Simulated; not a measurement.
Run report: ZrTaN, single-point calculation

ZrTaN (Cmmm, 3 atoms in the cell), computed with DFT PBE, scalar-relativistic, plane waves, PAW, spin-polarised.

The structure was made by a generator, so it may or may not be a known phase. Figures and captions count atoms from 1; the log counts them from 0 in places.

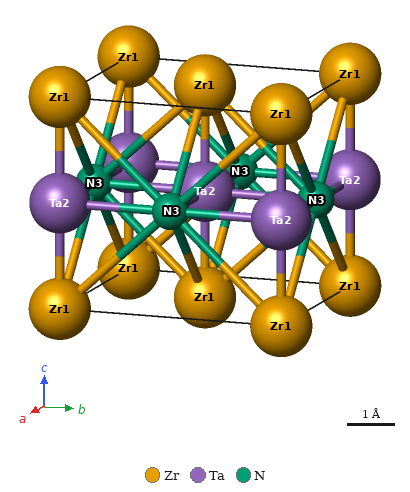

*The structure (ball-and-stick view of the cell 2 times as large as that of the calculation, set on its symmetry axes, seen slightly off an axis; atoms are numbered from 1 in the order of the input). An atom can appear more than once, as a periodic image.*

### Input
```yaml
crystal:
  lattice:
    - [2.18446651, -2.55772159, 0.0]
    - [2.18446651, 2.55772159, 0.0]
    - [0.0, 0.0, 4.70706717]
  atoms:
    - { symbol: Zr, position: [0.0, 0.0, 0.0] }
    - { symbol: Ta, position: [0.0, 0.0, 0.5], spin: 1.0 }
    - { symbol: "N", position: [0.5, 0.5, 0.5] }
basis:
  ecutwfc: 420
kpoints:
  mp_grid: { grid: [6, 6, 4] }
hamiltonian:
  xc: pbe
scf:
  occupations: { method: gaussian, width: 0.1 }
  lower_state_search: "off"
output:
  forces: true
  stress: true
  eigenvalues: true
  populations: true
magnetization:
  spin_polarized: true
```

Run on 1 thread of Arm Neoverse V1, 24 GiB of memory available, shared host.

Command:
```bash
dft run input.yaml --threads 1 --pin off --max-ram 2560MiB --backend cpu --events-out ev --progress --plain --runs-dir out
```

### Output
```
Engine: dft, aarch64-unknown-linux-gnu
Pseudopotentials: kind: paw
Pseudopotential: Zr, paw, valence charge 12, recommended cutoff 420 eV (normal), Zr.paw
Pseudopotential: Ta, paw, valence charge 13, recommended cutoff 420 eV (normal), Ta.paw
Pseudopotential: N, paw, valence charge 5, recommended cutoff 420 eV (normal), N.paw
Functional definition: PBE
  parameter kappa = 0.804
  parameter beta = 0.06672455060314922
  exchange = pbe_x(kappa = kappa, mu = beta*pi^2/3)
  correlation = pbe_c(beta = beta)
Crystal: 3 atoms, lattice volume = 52.599 Å³
Basis set: ecut = 420 eV, 1053 PW (Γ), exchange–correlation on 48×48×64 points (8 copies of the dense FFT grid, shifted against one another)
Bands: 20, of which v1, the nominal top of the filled ones, is band 15 counted from 1 (14 counted from 0)
Symmetry: 8 space group operations
Space group: Cmmm (ITA 65), of the structure as read, at distance tolerance 3.7e-5 Å
Magnetic group: BNS 65.481 (UNI 579), of the structure as read, at distance tolerance 3.7e-5 Å
k-points: 39 of 144
Non-local potential: Zr, projectors of the file, l = 0: 3, l = 1: 2, l = 2: 2, l = 3: 2
Non-local potential: Ta, projectors of the file, l = 0: 3, l = 1: 2, l = 2: 2, l = 3: 1
Non-local potential: N, projectors of the file, l = 0: 2, l = 1: 2, l = 2: 1
PAW form: soft (Blöchl's): semilocal exchange-correlation on the pseudo side does not see the compensation charge
PAW one-centre angular grid: Zr, 590 points (default); XC on 64 Gauss nodes
PAW one-centre angular grid: Ta, 590 points (default); XC on 64 Gauss nodes
PAW one-centre angular grid: N, 110 points (default); XC on 64 Gauss nodes
Initial density: superposition of atomic densities (chi_scale 0.1, normalization cell, long waves kept (reshape's long-wave potential 0.03 eV rms))
Starting moments: Σ|m| = 1 μB on 1 of 3 sites
Initial wavefunctions: pseudopotential atomic-orbital guess
Functional: x = pbe(κ = 0.804, μ = 0.2195149727645171), c = pbe(β = 0.06672455060314922)
SCF iter   1: F=—  HF=-14499.569064 eV  |F-HF|=—  |Δ(HF+E_count)|=         —  Δρ=7.07e-2 (↑7.07e-2 ↓6.84e-2)  dr2=1.80e1  dr2_m=2.97e-1  M=0.136 μB ∫|m|=0.158 μB  β_m=0.30  ethr=3.10e-3  ⟨swp⟩=5.2  Hψ=6820  notcnv=0
preconditioner: auto → Kerker (q_TF=auto, 2.485 Å⁻¹)  [metal: Δε(μ)=0.028 eV  Ē_g=5.971 eV  σ=0.100 eV  W_gap=0.16  n_scr=16 (ndim 8)  ℏωp=19.2 eV  f_vac=0.000  D(μ)=3.21/eV (n_scr^D=36)]
spin=Collinear: Kerker preconditioning applied to the charge; magnetization (m = ρ↑ − ρ↓) channel mixes plain (no charge-response kernel on spin).
SCF iter   2: F=—  HF=-14497.518957 eV  |F-HF|=—  |Δ(HF+E_count)|=    2.05e0  Δρ=3.38e-2 (↑3.38e-2 ↓3.28e-2)  dr2=2.86e0  dr2_m=1.55e-1  M=0.065 μB ∫|m|=0.148 μB  β_m=0.30  ethr=3.10e-3  ⟨swp⟩=2.4  Hψ=3120  notcnv=0  defer=38
SCF iter   3: F=—  HF=-14497.055832 eV  |F-HF|=—  |Δ(HF+E_count)|=   4.63e-1  Δρ=2.19e-2 (↑2.04e-2 ↓2.19e-2)  dr2=7.36e-1  dr2_m=8.10e-2  M=0.050 μB ∫|m|=0.114 μB  β_m=0.30  ethr=3.10e-3  ⟨swp⟩=2.1  Hψ=2490  notcnv=0  defer=39
SCF iter   4: F=—  HF=-14496.818203 eV  |F-HF|=—  |Δ(HF+E_count)|=   2.38e-1  Δρ=1.28e-2 (↑8.68e-3 ↓1.28e-2)  dr2=1.04e-1  dr2_m=4.10e-2  M=0.051 μB ∫|m|=0.097 μB  β_m=0.30  ethr=2.45e-3  ⟨swp⟩=3.2  Hψ=3436  notcnv=0  defer=36
SCF iter   5: F=—  HF=-14496.811236 eV  |F-HF|=—  |Δ(HF+E_count)|=   6.97e-3  Δρ=7.24e-3 (↑7.14e-3 ↓7.24e-3)  dr2=1.67e-2  dr2_m=2.19e-2  M=0.037 μB ∫|m|=0.080 μB  β_m=0.30  ethr=3.47e-4  ⟨swp⟩=1.9  Hψ=2256  notcnv=0  defer=37
SCF iter   6: F=—  HF=-14496.813656 eV  |F-HF|=—  |Δ(HF+E_count)|=   2.42e-3  Δρ=5.27e-3 (↑5.27e-3 ↓5.02e-3)  dr2=2.42e-3  dr2_m=1.18e-2  M=0.027 μB ∫|m|=0.065 μB  β_m=0.30  ethr=5.57e-5  ⟨swp⟩=2.1  Hψ=1874  notcnv=0  defer=37
SCF iter   7: F=—  HF=-14496.816691 eV  |F-HF|=—  |Δ(HF+E_count)|=   3.03e-3  Δρ=3.67e-3 (↑3.67e-3 ↓3.62e-3)  dr2=2.38e-4  dr2_m=6.35e-3  M=0.019 μB ∫|m|=0.054 μB  β_m=0.30  ethr=8.07e-6  ⟨swp⟩=2.3  Hψ=2361  notcnv=0  defer=37
Mixer restart at iter 7: flushing history
spin-set hold released at iteration 7 (site moments contracting): the magnetisation degrees of freedom join the quasi-Newton model from the next iteration; the mixer history was flushed
SCF iter   8: F=—  HF=-14496.818027 eV  |F-HF|=—  |Δ(HF+E_count)|=   1.34e-3  Δρ=2.69e-3 (↑2.69e-3 ↓2.68e-3)  dr2=1.24e-4  dr2_m=3.45e-3  M=0.013 μB ∫|m|=0.045 μB  β_m=0.65  ethr=7.93e-7  ⟨swp⟩=2.0  Hψ=1899  notcnv=0  defer=37
SCF iter   9: F=—  HF=-14496.819869 eV  |F-HF|=—  |Δ(HF+E_count)|=   1.84e-3  Δρ=3.09e-4 (↑3.09e-4 ↓2.06e-4)  dr2=7.41e-5  dr2_m=2.03e-5  M=-0.004 μB ∫|m|=0.014 μB  β_m=0.63  ethr=4.13e-7  ⟨swp⟩=2.7  Hψ=2828  notcnv=0  defer=37
SCF iter  10: F=—  HF=-14496.819718 eV  |F-HF|=—  |Δ(HF+E_count)|=   1.50e-4  Δρ=1.64e-4 (↑1.34e-4 ↓1.64e-4)  dr2=6.02e-6  dr2_m=9.70e-6  M=-0.004 μB ∫|m|=0.011 μB  β_m=0.82  ethr=2.47e-7  ⟨swp⟩=2.0  Hψ=2010  notcnv=0  defer=36
SCF iter  11: F=—  HF=-14496.819737 eV  |F-HF|=—  |Δ(HF+E_count)|=   1.91e-5  Δρ=6.72e-5 (↑6.72e-5 ↓5.55e-5)  dr2=1.45e-6  dr2_m=1.65e-6  M=-0.004 μB ∫|m|=0.006 μB  β_m=0.91  ethr=2.01e-8  ⟨swp⟩=2.0  Hψ=2555  notcnv=0  defer=36
SCF iter  12: F=—  HF=-14496.819741 eV  |F-HF|=—  |Δ(HF+E_count)|=   4.06e-6  Δρ=2.46e-5 (↑2.46e-5 ↓1.94e-5)  dr2=8.35e-8  dr2_m=2.24e-7  M=-0.002 μB ∫|m|=0.003 μB  β_m=0.95  ethr=3.33e-10  ⟨swp⟩=6.0  Hψ=7706  notcnv=0
iter 13 did not close the SCF: its close was put off for a magnetic moment that had not settled (scf_convergence_deferred on its scf_iter line)
SCF iter  13: F=-14496.819742 eV  HF=-14496.819742 eV  |F-HF|=2.32e-8  |Δ(HF+E_count)|=   7.23e-7  Δρ=1.35e-5 (↑9.70e-6 ↓1.35e-5)  dr2=7.96e-8  dr2_m=5.84e-8  M=-0.001 μB ∫|m|=0.001 μB  β_m=0.98  ethr=2.78e-10  ⟨swp⟩=5.4  Hψ=6801  notcnv=0
iter 14 did not close the SCF: its close was put off for a magnetic moment that had not settled (scf_convergence_deferred on its scf_iter line)
SCF iter  14: F=-14496.819742 eV  HF=-14496.819742 eV  |F-HF|=8.58e-9  |Δ(HF+E_count)|=   2.50e-7  Δρ=3.70e-6 (↑3.70e-6 ↓3.62e-6)  dr2=5.21e-9  dr2_m=5.87e-9  M=-0.000 μB ∫|m|=0.000 μB  β_m=0.99  ethr=2.65e-10  ⟨swp⟩=2.4  Hψ=5587  notcnv=0
iter 15 did not close the SCF: its close was put off for a magnetic moment that had not settled (scf_convergence_deferred on its scf_iter line)
SCF iter  15: F=-14496.819742 eV  HF=-14496.819742 eV  |F-HF|=1.20e-10  |Δ(HF+E_count)|=   3.06e-8  Δρ=8.02e-7 (↑8.02e-7 ↓7.97e-7)  dr2=7.34e-10  dr2_m=2.29e-10  M=-0.000 μB ∫|m|=0.000 μB  β_m=0.99  ethr=1.74e-11  ⟨swp⟩=1.8  Hψ=4801  notcnv=0
SCF iter  16: F=-14496.819742 eV  HF=-14496.819742 eV  |F-HF|=9.09e-12  |Δ(HF+E_count)|=   1.02e-9  Δρ=1.93e-7 (↑1.93e-7 ↓1.72e-7)  dr2=3.63e-11  dr2_m=1.15e-11  M=-0.000 μB ∫|m|=0.000 μB  ethr=2.45e-12  ⟨swp⟩=1.0  Hψ=4535  notcnv=0
WARN: the starting moments were not kept: the SCF closed with an absolute magnetisation of 1.0e-5 μB, where they sum to 1 μB in size (1 site). That is at most 0.1 of that sum. Measured as dr2_m measures the in/out step, that magnetisation stands 1.1e-11 eV from none, at or under the dr2_threshold of 1.0e-7 eV: it is no larger than a step whose dr2_m would equal this threshold. The system may hold no moment; this SCF shows only that its start led to no more than that. To try another start: raise the starting moments (crystal.atoms[].spin, magnetization.per_species, magnetization.initial_magnetization, or on a non-collinear deck that types none of these the spinor_matrix: blocks that start its atoms; where the total moment is fixed, keep their sum and leave initial_magnetization as it is; typed ones take the place of any that the run laid by itself, positive ones on a crystal's lanthanoids without a Hubbard term where scf.initial_density.shell_occupations: [] is typed) or, if the notice of its spin-set hold's release reads "site moments contracting" or "site moments show no strong build", lengthen the hold (scf.mixing.spin_hold: { on: { confirm: 4 } }). Each may lead to a state that holds a moment. A second SCF, from the converged charge density, with the starting moments and any scf.initial_density.shell_occupations laid on it anew, would have followed, and was not run: the deck does not ask for one (magnetization.retry_lost_moments is false, the default). To let it run, set magnetization.retry_lost_moments: true and run the deck again, where that key's refused combinations let it; where memory then withholds it, that run's warning says so.
SCF 1 converged in 16 iterations: F = -14496.819742 eV  dr2 = 3.63e-11
  greatest PAW one-centre occupation: 0.999 electrons in one spin orbital (limit 2), on the Ta atom at site 1 (counted from 0), in its partial waves of l = 0
```

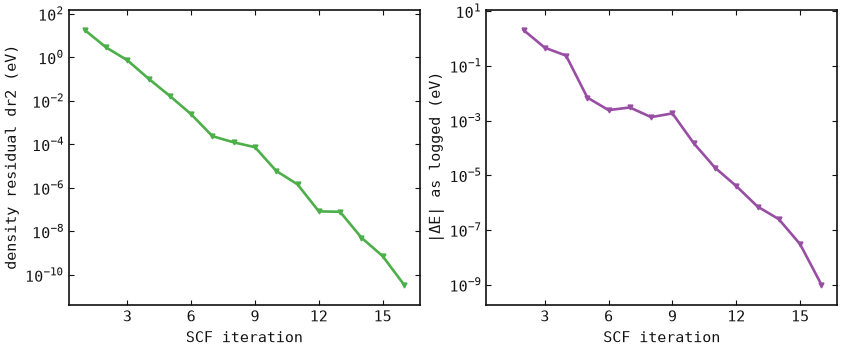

*Convergence of the self-consistent field: density residual dr2 and size of the energy change against the SCF iteration.*

The residual falls at every step.

```
SCF converged after 16 iterations
Magnetization: -0.0000 μB (15.0000 up, 15.0000 down)
Absolute magnetization: 0.0000 μB (∫|ρ↑−ρ↓|, with the PAW one-centre terms)
Spin contamination: 0.0000 ħ² per cell (⟨S²⟩ above its minimum at these occupations)
Per-site moments (μB) at R_I (Å): [(-2.07283390822588e-6, 0.9708326038125), (9.754079824401735e-7, 0.901092435375), (3.4442629913521444e-8, 0.901092435375)]
Free energy (F): -14496.819742 eV
Harris-Foulkes:  -14496.819742 eV  (|F-HF|=9.09e-12)
Internal energy: -14496.808291 eV  (E = F + TS)
E sigma→0 (E₀):  -14496.814017 eV
Entropy (-TS):   -0.011452 eV (-3.817 meV/atom)
Fermi energy:    13.838247 eV
--- Per-component energies (eV) ---
  E_band       = -250.671093
  E_kinetic    = 829.626126
  E_local      = -1695.222007  (includes V_loc(G=0)·N_el)
  E_nonlocal   = 145.841048
  E_hartree    = 576.292998
  E_xc         = -438.875228
  E_vxc        = -469.702484  (∫ρ·V_xc dr)
  E_paw        = -11478.998950  (= ΣΔE_a)
  E_vpaw       = -213.800093  (= ΣTr[D̂ρ^β])
  E_aug_tail   = 0.000245  (compensation charges beyond the density's cutoff)
  E_ewald      = -2435.472523
  E_smearing   = -0.011452  (= −TS)
  E_closure    = -0.000000  (closes the sum)
  Σ components = -14496.819742   (vs F -14496.819742, Δ=0.00e0)
--- Forces (eV/Å), atoms counted from 1 ---
  atom   1  Zr     0.00000000     0.00000000     0.00000000
  atom   2  Ta    -0.00000000     0.00000000     0.00000000
  atom   3  N      0.00000000     0.00000000     0.00000000
  max |Σ_I F_I| component: 7.89e-31 eV/Å
--- Stress (GPa, compression-positive) ---
      -21.625557       0.000000       0.000000
        0.000000     -21.618736       0.000000
        0.000000       0.000000      49.914086
  P = ⅓ Tr σ = 2.2233 GPa (22.233 kbar)
--- Band table (eV; the first three rows and the last of 78) ---
  k-point 0 ↑: bands = ["-54.1843", "-34.7960", "-21.3418", "-20.7523", "-20.7081", "-12.7760", "-12.6490", "-12.4151", "-1.1825", "10.2015", "10.5485", "11.3036", "11.4575", "11.5195", "11.6152", "12.2208", "12.5274", "14.5007", "14.6751", "17.4290"]
  k-point 1 ↑: bands = ["-54.1837", "-34.8178", "-21.1075", "-20.7495", "-20.7051", "-12.8774", "-12.7901", "-12.6627", "-1.1487", "9.3181", "11.5001", "11.5175", "11.7321", "12.1132", "12.5476", "13.0726", "13.3092", "13.9453", "14.7059", "17.2027"]
  k-point 2 ↑: bands = ["-54.1831", "-34.8394", "-20.8526", "-20.7468", "-20.7022", "-13.3478", "-12.8041", "-12.6763", "-1.1166", "8.8415", "11.4824", "11.4946", "12.2084", "13.2195", "13.7365", "13.9688", "14.7255", "15.0389", "15.7481", "16.0536"]
  k-point 38 ↓: bands = ["-54.1713", "-34.7869", "-20.9290", "-20.8287", "-20.8223", "-13.2743", "-13.0387", "-13.0265", "-0.6105", "9.3845", "10.2460", "10.3310", "12.4096", "13.0972", "14.6015", "14.6644", "15.0275", "16.4625", "16.8681", "17.4135"]
--- Löwdin populations: 3 sites ---
  site symbol       q [e]    m [muB]
     0     Zr     11.8524    -0.0000
     1     Ta     12.3368     0.0000
     2      N      5.6996     0.0000
  spilling = 0.003708 (of n_electrons = 30.000000)
```

### File populations.tsv
```
# site	symbol	l	j	q_up	q_dn
# orbitals = lowdin
# n_electrons = 30.000000
# spilling = 0.003708
0	Zr	0_4S	-	0.958425	0.958425
0	Zr	0_5S	-	0.366835	0.366835
0	Zr	1_4P	-	2.954897	2.954897
0	Zr	2_4D	-	1.646020	1.646026
1	Ta	0_5S	-	0.963952	0.963952
1	Ta	0_6S	-	0.285068	0.285068
1	Ta	1_5P	-	2.971383	2.971383
1	Ta	2_5D	-	1.947980	1.947978
2	N	0_2S	-	0.839566	0.839566
2	N	1_2P	-	2.010255	2.010255
```

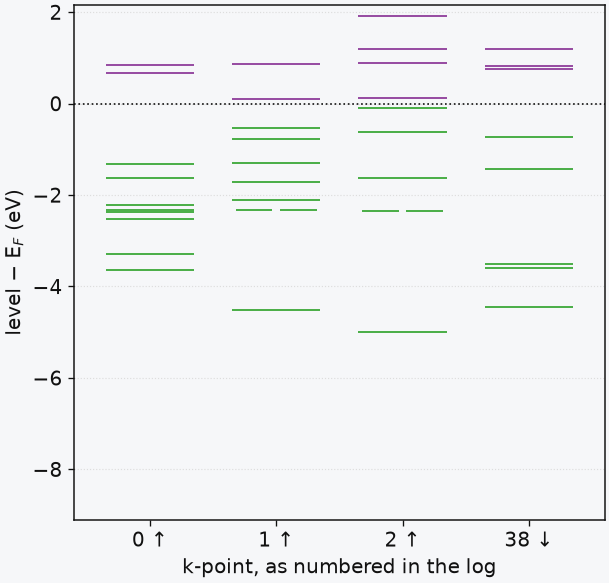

*Kohn–Sham levels near the Fermi level (dotted) at the few k-points that the log prints; levels within 0.02 eV of each other stand side by side.*

The system is metallic on the full mesh.

### Results in brief

| quantity | value |
| --- | --- |
| outcome | converged |
| space group (tolerance 0.01 Å) | Cmmm (65) |
| electrons treated | 30 |
| free energy | −14496.8197 eV |
| Fermi energy | 13.838 eV |
| gap on the k-point mesh | none (metallic) |
| net moment of the cell | 0.00 μB |
| integrated absolute moment | 0.00 μB |
| pressure | 2.22 GPa |
| largest force (length of the vector) | under 0.001 eV/Å |
| wall time | 10 s |
| peak memory | 0.37 GiB |

### Notes

Warnings of the run: some starting moments were not kept. Spin–orbit coupling is left out, which matters for Ta.
